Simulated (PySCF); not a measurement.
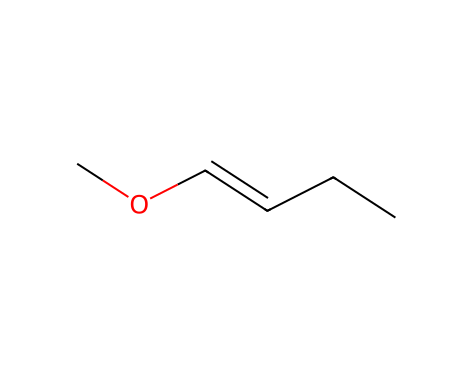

The picture comes from a calculation with PySCF.

2D structure.

Q: Transcribe the drawing into SMILES.

A: CC/C=C/OC

Q: What is the molecular formula?

A: C5H10O.

Q: An optimisation with PBE0-D3(BJ)/def2-SVP gave a structure of which point group?

A: C1. Other conformers may differ.

Time and hardware: the PBE0-D3(BJ)/def2-SVP geometry optimisation behind this (16 atoms in its input) took 69 s of wall time on one thread (processor not recorded).
